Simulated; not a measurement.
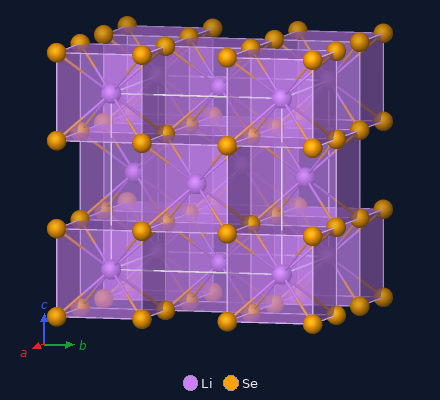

The structure; the drawing may span several cells.

Given this structure, coordinates from a relaxation with DFT PBE, scalar-relativistic, plane waves, PAW; the starting structure was generated, so it need not be a known form of this composition, written in its standard cell:

```
Li Se
1.0
     6.19823    0.00000    0.00000
     0.00000    6.19823    0.00000
     0.00000    0.00000    6.19823
Li Se
4 8
Direct
  0.00000 0.00000 0.00000
  0.00000 0.50000 0.50000
  0.50000 0.00000 0.50000
  0.50000 0.50000 0.00000
  0.25000 0.75000 0.75000
  0.25000 0.25000 0.75000
  0.25000 0.25000 0.25000
  0.25000 0.75000 0.25000
  0.75000 0.75000 0.25000
  0.75000 0.25000 0.25000
  0.75000 0.25000 0.75000
  0.75000 0.75000 0.75000
```

### What does the kinematic electron diffraction pattern along [211] look like at 200 kV (B = 1 Å²)?

The spots form a rectangular net whose two shortest vectors correspond to d = 3.58 Å and 2.19 Å, 90.0° apart. They are -1 1 1 and 0 -2 2. The pattern has symmetry 2mm. The lattice centring (F) removes all reflections that break h + k = 2n, h + l = 2n; reflections such as 3 -3 -3, 1 -5 3, 1 3 -5 are allowed by the space group alone, but for these atoms absent or too weak to see.

Strongest reflections with d > 0.81 Å, one of each family (|F|² from tabulated Gaussian fits of the electron scattering factors, times a small damping for the curvature of the Ewald sphere):

| hkl | d (Å) | I (strongest = 100) |
| --- | --- | --- |
| 0 2 -2 | 2.191 | 100 |
| 2 -2 -2 | 1.789 | 47 |
| 2 0 -4 | 1.386 | 24 |
| 0 4 -4 | 1.096 | 15 |
| 4 -4 -4 | 0.895 | 7 |
| 2 2 -6 | 0.934 | 7 |

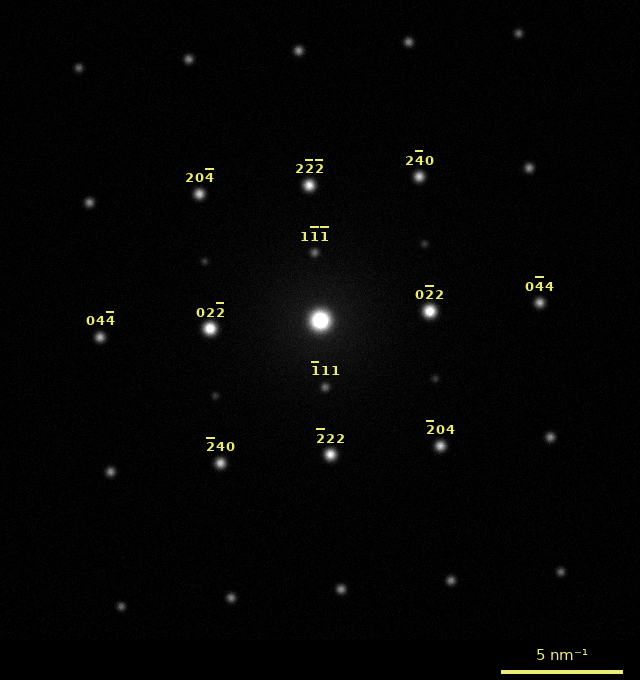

Calculated pattern, seen from the source side with [211] pointing towards the source.

Time and hardware: the PBE cell relaxation behind this (3 atoms in its input) took 39 s of wall time on one thread (processor not recorded). The program was a development build.
